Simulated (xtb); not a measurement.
# C$_{3}$H$_{5}$F$_{3}$: molecular dynamics (part 2 of 2)

The same run, continued: C$_{3}$H$_{5}$F$_{3}$, multiplicity 3; GFN2-xTB (xtb 6.7.1). The run did not end well. The geometry comes from this level: PBE0-D4/def2-TZVP.

Geometry of the input (Å):
```
C  0.1784  -0.8865  0.9406
C  0.5451  0.1714  -0.0646
F  1.4077  -0.3603  -1.0058
C  -0.6537  0.7005  -0.8263
F  -0.2768  1.7025  -1.6500
F  -1.5535  1.2081  0.0532
H  1.0819  -1.2650  1.4197
H  -0.3322  -1.7209  0.4545
H  -0.4768  -0.4711  1.7071
H  1.0496  1.0223  0.4061
H  -1.1444  -0.0738  -1.4263
```

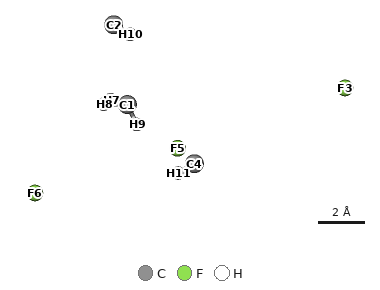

**Figure 1.** The geometry at step 5 of the log (ball-and-stick view, seen at a tilt; atoms are numbered from 1 in the order of the input).

## Output, continued
```
-170- xtb_calculator_singlepoint: Electronic structure method terminated
-169- scf: Setup of Coulomb evaluator failed
-168- type_latticepoint_update: Could not generate lattice points
-167- xtb_calculator_singlepoint: Electronic structure method terminated
-166- scf: Setup of Coulomb evaluator failed
-165- type_latticepoint_update: Could not generate lattice points
-164- xtb_calculator_singlepoint: Electronic structure method terminated
-163- scf: Setup of Coulomb evaluator failed
-162- type_latticepoint_update: Could not generate lattice points
-161- xtb_calculator_singlepoint: Electronic structure method terminated
-160- scf: Setup of Coulomb evaluator failed
-159- type_latticepoint_update: Could not generate lattice points
-158- xtb_calculator_singlepoint: Electronic structure method terminated
-157- scf: Setup of Coulomb evaluator failed
-156- type_latticepoint_update: Could not generate lattice points
-155- xtb_calculator_singlepoint: Electronic structure method terminated
-154- scf: Setup of Coulomb evaluator failed
-153- type_latticepoint_update: Could not generate lattice points
-152- xtb_calculator_singlepoint: Electronic structure method terminated
-151- scf: Setup of Coulomb evaluator failed
-150- type_latticepoint_update: Could not generate lattice points
-149- xtb_calculator_singlepoint: Electronic structure method terminated
-148- scf: Setup of Coulomb evaluator failed
-147- type_latticepoint_update: Could not generate lattice points
-146- xtb_calculator_singlepoint: Electronic structure method terminated
-145- scf: Setup of Coulomb evaluator failed
-144- type_latticepoint_update: Could not generate lattice points
-143- xtb_calculator_singlepoint: Electronic structure method terminated
-142- scf: Setup of Coulomb evaluator failed
-141- type_latticepoint_update: Could not generate lattice points
-140- xtb_calculator_singlepoint: Electronic structure method terminated
-139- scf: Setup of Coulomb evaluator failed
-138- type_latticepoint_update: Could not generate lattice points
-137- xtb_calculator_singlepoint: Electronic structure method terminated
-136- scf: Setup of Coulomb evaluator failed
-135- type_latticepoint_update: Could not generate lattice points
-134- xtb_calculator_singlepoint: Electronic structure method terminated
-133- scf: Setup of Coulomb evaluator failed
-132- type_latticepoint_update: Could not generate lattice points
-131- xtb_calculator_singlepoint: Electronic structure method terminated
-130- scf: Setup of Coulomb evaluator failed
-129- type_latticepoint_update: Could not generate lattice points
-128- xtb_calculator_singlepoint: Electronic structure method terminated
-127- scf: Setup of Coulomb evaluator failed
-126- type_latticepoint_update: Could not generate lattice points
-125- xtb_calculator_singlepoint: Electronic structure method terminated
-124- scf: Setup of Coulomb evaluator failed
-123- type_latticepoint_update: Could not generate lattice points
-122- xtb_calculator_singlepoint: Electronic structure method terminated
-121- scf: Setup of Coulomb evaluator failed
-120- type_latticepoint_update: Could not generate lattice points
-119- xtb_calculator_singlepoint: Electronic structure method terminated
-118- scf: Setup of Coulomb evaluator failed
-117- type_latticepoint_update: Could not generate lattice points
-116- xtb_calculator_singlepoint: Electronic structure method terminated
-115- scf: Setup of Coulomb evaluator failed
-114- type_latticepoint_update: Could not generate lattice points
-113- xtb_calculator_singlepoint: Electronic structure method terminated
-112- scf: Setup of Coulomb evaluator failed
-111- type_latticepoint_update: Could not generate lattice points
-110- xtb_calculator_singlepoint: Electronic structure method terminated
-109- scf: Setup of Coulomb evaluator failed
-108- type_latticepoint_update: Could not generate lattice points
-107- xtb_calculator_singlepoint: Electronic structure method terminated
-106- scf: Setup of Coulomb evaluator failed
-105- type_latticepoint_update: Could not generate lattice points
-104- xtb_calculator_singlepoint: Electronic structure method terminated
-103- scf: Setup of Coulomb evaluator failed
-102- type_latticepoint_update: Could not generate lattice points
-101- xtb_calculator_singlepoint: Electronic structure method terminated
-100- scf: Setup of Coulomb evaluator failed
-99- type_latticepoint_update: Could not generate lattice points
-98- xtb_calculator_singlepoint: Electronic structure method terminated
-97- scf: Setup of Coulomb evaluator failed
-96- type_latticepoint_update: Could not generate lattice points
-95- xtb_calculator_singlepoint: Electronic structure method terminated
-94- scf: Setup of Coulomb evaluator failed
-93- type_latticepoint_update: Could not generate lattice points
-92- xtb_calculator_singlepoint: Electronic structure method terminated
-91- scf: Setup of Coulomb evaluator failed
-90- type_latticepoint_update: Could not generate lattice points
-89- xtb_calculator_singlepoint: Electronic structure method terminated
-88- scf: Setup of Coulomb evaluator failed
-87- type_latticepoint_update: Could not generate lattice points
-86- xtb_calculator_singlepoint: Electronic structure method terminated
-85- scf: Setup of Coulomb evaluator failed
-84- type_latticepoint_update: Could not generate lattice points
-83- xtb_calculator_singlepoint: Electronic structure method terminated
-82- scf: Setup of Coulomb evaluator failed
-81- type_latticepoint_update: Could not generate lattice points
-80- xtb_calculator_singlepoint: Electronic structure method terminated
-79- scf: Setup of Coulomb evaluator failed
-78- type_latticepoint_update: Could not generate lattice points
-77- xtb_calculator_singlepoint: Electronic structure method terminated
-76- scf: Setup of Coulomb evaluator failed
-75- type_latticepoint_update: Could not generate lattice points
-74- xtb_calculator_singlepoint: Electronic structure method terminated
-73- scf: Setup of Coulomb evaluator failed
-72- type_latticepoint_update: Could not generate lattice points
-71- xtb_calculator_singlepoint: Electronic structure method terminated
-70- scf: Setup of Coulomb evaluator failed
-69- type_latticepoint_update: Could not generate lattice points
-68- xtb_calculator_singlepoint: Electronic structure method terminated
-67- scf: Setup of Coulomb evaluator failed
-66- type_latticepoint_update: Could not generate lattice points
-65- xtb_calculator_singlepoint: Electronic structure method terminated
-64- scf: Setup of Coulomb evaluator failed
-63- type_latticepoint_update: Could not generate lattice points
-62- xtb_calculator_singlepoint: Electronic structure method terminated
-61- scf: Setup of Coulomb evaluator failed
-60- type_latticepoint_update: Could not generate lattice points
-59- xtb_calculator_singlepoint: Electronic structure method terminated
-58- scf: Setup of Coulomb evaluator failed
-57- type_latticepoint_update: Could not generate lattice points
-56- xtb_calculator_singlepoint: Electronic structure method terminated
-55- scf: Setup of Coulomb evaluator failed
-54- type_latticepoint_update: Could not generate lattice points
-53- xtb_calculator_singlepoint: Electronic structure method terminated
-52- scf: Setup of Coulomb evaluator failed
-51- type_latticepoint_update: Could not generate lattice points
-50- xtb_calculator_singlepoint: Electronic structure method terminated
-49- scf: Setup of Coulomb evaluator failed
-48- type_latticepoint_update: Could not generate lattice points
-47- xtb_calculator_singlepoint: Electronic structure method terminated
-46- scf: Setup of Coulomb evaluator failed
-45- type_latticepoint_update: Could not generate lattice points
-44- xtb_calculator_singlepoint: Electronic structure method terminated
-43- scf: Setup of Coulomb evaluator failed
-42- type_latticepoint_update: Could not generate lattice points
-41- xtb_calculator_singlepoint: Electronic structure method terminated
-40- scf: Setup of Coulomb evaluator failed
-39- type_latticepoint_update: Could not generate lattice points
-38- xtb_calculator_singlepoint: Electronic structure method terminated
-37- scf: Setup of Coulomb evaluator failed
-36- type_latticepoint_update: Could not generate lattice points
-35- xtb_calculator_singlepoint: Electronic structure method terminated
-34- scf: Setup of Coulomb evaluator failed
-33- type_latticepoint_update: Could not generate lattice points
-32- xtb_calculator_singlepoint: Electronic structure method terminated
-31- scf: Setup of Coulomb evaluator failed
-30- type_latticepoint_update: Could not generate lattice points
-29- xtb_calculator_singlepoint: Electronic structure method terminated
-28- scf: Setup of Coulomb evaluator failed
-27- type_latticepoint_update: Could not generate lattice points
-26- xtb_calculator_singlepoint: Electronic structure method terminated
-25- scf: Setup of Coulomb evaluator failed
-24- type_latticepoint_update: Could not generate lattice points
-23- xtb_calculator_singlepoint: Electronic structure method terminated
-22- scf: Setup of Coulomb evaluator failed
-21- type_latticepoint_update: Could not generate lattice points
-20- xtb_calculator_singlepoint: Electronic structure method terminated
-19- scf: Setup of Coulomb evaluator failed
-18- type_latticepoint_update: Could not generate lattice points
-17- xtb_calculator_singlepoint: Electronic structure method terminated
-16- scf: Setup of Coulomb evaluator failed
-15- type_latticepoint_update: Could not generate lattice points
-14- xtb_calculator_singlepoint: Electronic structure method terminated
-13- scf: Setup of Coulomb evaluator failed
-12- type_latticepoint_update: Could not generate lattice points
-11- xtb_calculator_singlepoint: Electronic structure method terminated
-10- scf: Setup of Coulomb evaluator failed
-9- type_latticepoint_update: Could not generate lattice points
-8- xtb_calculator_singlepoint: Electronic structure method terminated
-7- scf: Setup of Coulomb evaluator failed
-6- type_latticepoint_update: Could not generate lattice points
-5- xtb_calculator_singlepoint: Electronic structure method terminated
-4- scf: Setup of Coulomb evaluator failed
-3- type_latticepoint_update: Could not generate lattice points
-2- xtb_calculator_singlepoint: Electronic structure method terminated
-1- scf: Self consistent charge iterator did not converge
########################################################################

------------------------------------------------------------------------
------------------------------------------------------------------------
 total:
 *  cpu-time:     0 d,  0 h,  0 min,  0.329 sec
 * ratio c/w:     1.000 speedup
 SCF:
 *  cpu-time:     0 d,  0 h,  0 min,  0.006 sec
 * ratio c/w:     0.999 speedup
 MD:
 *  cpu-time:     0 d,  0 h,  0 min,  0.314 sec
 * ratio c/w:     1.000 speedup
```

## Trajectory as extended XYZ (Å, eV, eV/Å), 10 frames, from step=0 to step=9
```
11
Properties=species:S:1:pos:R:3 step=0 time_fs=0.0 energy=-618.76995
C     0.1784   -0.8865    0.9406
C     0.5451    0.1714   -0.0646
F     1.4077   -0.3603   -1.0058
C    -0.6537    0.7005   -0.8263
F    -0.2768    1.7025   -1.6500
F    -1.5535    1.2081    0.0532
H     1.0819   -1.2650    1.4197
H    -0.3322   -1.7209    0.4545
H    -0.4768   -0.4711    1.7071
H     1.0496    1.0223    0.4061
H    -1.1444   -0.0738   -1.4263
11
Properties=species:S:1:pos:R:3 step=1 time_fs=32.0 energy=0.00000
C    -0.1653   -0.7288    1.2432
C     0.1612    0.3840    0.3960
F     2.4834   -0.8207   -1.9607
C    -0.2352    0.4964   -0.8933
F    -0.2665    1.5708   -1.5598
F    -2.3918    1.7007    0.3646
H     0.8559   -1.0559    1.0449
H    -0.7464   -1.4561    0.6718
H    -0.0771   -1.0137    2.2922
H     0.7251    1.2036    0.8547
H    -0.6571   -0.2321   -1.5945
11
Properties=species:S:1:pos:R:3 step=2 time_fs=64.0 energy=0.00000
C    -0.5508   -0.5219    1.6577
C     0.8515    0.5258    1.5181
F     3.5117   -1.2630   -2.9117
C    -0.7138    0.2550   -1.2269
F    -0.1484    1.4749   -1.6740
F    -3.2194    2.1571    0.7055
H     0.1854   -0.3275    0.8772
H    -1.2786   -1.0523    1.0394
H     0.2778   -1.2184    1.7907
H    -0.1552    0.1443    1.3154
H     0.0795   -0.0335   -1.9252
11
Properties=species:S:1:pos:R:3 step=3 time_fs=96.0 energy=0.00000
C    -0.6416   -0.4930    1.9390
C     0.6274    0.3449    2.4383
F     4.5094   -1.6922   -3.8343
C    -0.9164   -0.0781   -1.7855
F    -0.0339    1.3818   -1.7849
F    -4.0225    2.5999    1.0362
H    -0.8187    0.2371    1.1487
H    -1.6451   -0.5657    1.5138
H    -0.0252   -0.8539    1.1149
H     1.6748    0.0728    2.2682
H     0.0081    0.4562   -1.5405
11
Properties=species:S:1:pos:R:3 step=4 time_fs=128.0 energy=0.00000
C    -0.7448   -0.3616    1.8853
C     1.3001   -0.0803    3.1762
F     5.4775   -2.1087   -4.7297
C    -0.8186   -0.2342   -2.2532
F     0.0773    1.2915   -1.8925
F    -4.8017    3.0296    1.3571
H    -1.6443    0.2502    1.9607
H    -1.7828   -0.0721    2.0644
H    -0.6403   -0.2971    0.8016
H     0.7776    0.7531    3.6585
H    -0.9450    0.4294   -1.3906
11
Properties=species:S:1:pos:R:3 step=5 time_fs=160.0 energy=0.00000
C    -1.1242   -0.0592    1.7838
C     1.5359    0.2072    4.2972
F     6.4171   -2.5128   -5.5986
C    -0.7581   -0.1856   -2.4486
F     0.1852    1.2038   -1.9969
F    -5.5579    3.4466    1.6685
H    -1.7335   -0.2156    2.6745
H    -1.7504    0.3639    2.5724
H    -1.2770    0.2397    0.7462
H     1.1591   -0.6889    3.7922
H    -1.7669   -0.1975   -2.0213
11
Properties=species:S:1:pos:R:3 step=6 time_fs=192.0 energy=0.00000
C    -1.7090    0.2374    1.9159
C     1.4447   -0.2294    4.9822
F     7.3290   -2.9051   -6.4420
C    -0.9853   -0.1394   -2.5144
F     0.2899    1.1187   -2.0983
F    -6.2919    3.8514    1.9708
H    -1.3146   -0.5171    2.5972
H    -1.6065    0.6993    2.9004
H    -1.8628    0.6891    0.9352
H     2.4905    0.0603    5.1321
H    -1.7059   -0.8026   -3.0054
11
Properties=species:S:1:pos:R:3 step=7 time_fs=224.0 energy=0.00000
C    -2.1649    0.3807    2.2525
C     2.1749   -0.4419    5.7558
F     8.2144   -3.2860   -7.2608
C    -1.4023   -0.2726   -2.7086
F     0.3915    1.0361   -2.1966
F    -7.0045    4.2443    2.2642
H    -1.2618   -0.1207    1.9030
H    -1.4919    0.8910    2.9453
H    -2.3880    1.0038    1.3857
H     1.3246    0.1529    6.1069
H    -1.0567   -0.8558   -3.5693
11
Properties=species:S:1:pos:R:3 step=8 time_fs=256.0 energy=0.00000
C    -2.3375    0.4335    2.4890
C     2.2551   -0.1906    6.7767
F     9.0740   -3.6557   -8.0558
C    -1.7216   -0.5521   -3.1175
F     0.4902    0.9559   -2.2922
F    -7.6964    4.6258    2.5491
H    -1.9586    0.6957    1.5007
H    -1.4768    0.9932    2.8619
H    -2.8646    1.2212    1.9495
H     2.0809   -1.1314    6.2432
H    -0.6838   -0.4564   -3.4555
11
Properties=species:S:1:pos:R:3 step=9 time_fs=288.0 energy=0.00000
C    -2.4263    0.5899    2.4628
C     2.1920   -0.6262    7.3829
F     9.9087   -4.0148   -8.8277
C    -1.7806   -0.8021   -3.5983
F     0.5861    0.8780   -2.3849
F    -8.3683    4.9963    2.8258
H    -2.9295    1.3160    1.8235
H    -1.4935    1.0719    2.7640
H    -3.2386    1.3098    2.5690
H     3.2383   -0.3377    7.5320
H    -1.0752   -0.1330   -3.0933
```

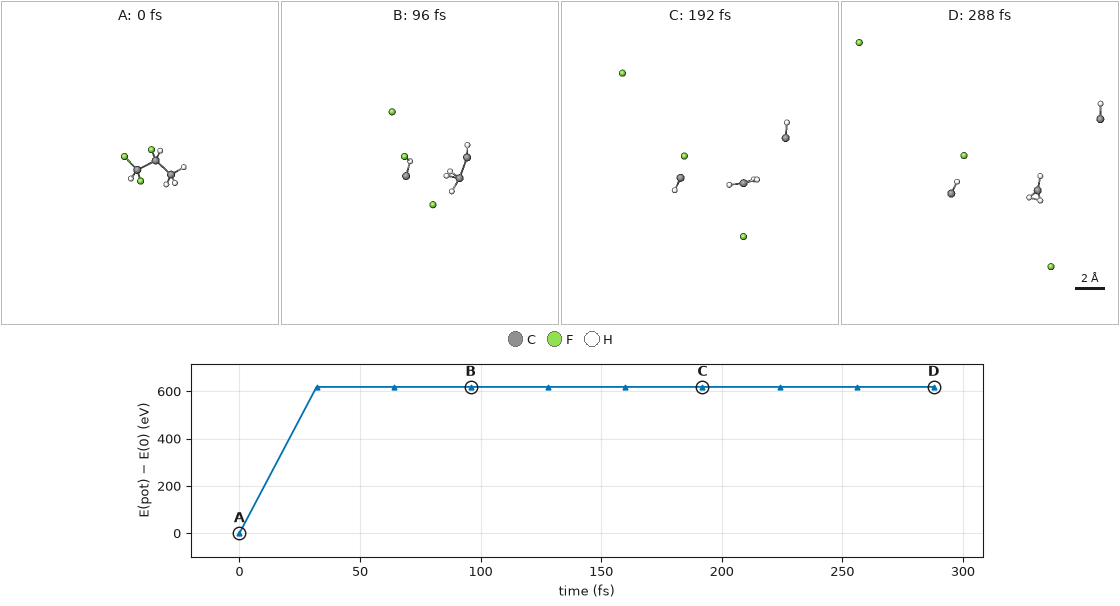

**Figure 2.** Frames of the molecular dynamics (ball-and-stick, seen at a tilt) above the curves, on which the letters mark them. The trajectory kept here has 10 frames over 288 fs. The potential energy ends 618.770 eV above its first value. After an unweighted best fit of the last frame on the first, the root-mean-square displacement is 5.90 Å, and F3 has moved furthest (13.32 Å).

## What the run reported

- outcome: not converged
- trajectory: 10 frames kept, 288 fs
- electrons treated: 38
- potential energy (first step): −22.739376 hartree
- dispersion energy (first step): −0.004778 hartree
- basis functions (first step): 29
- peak memory: 0.075 GiB

The run did not converge. Its last values aren't those of a finished run.
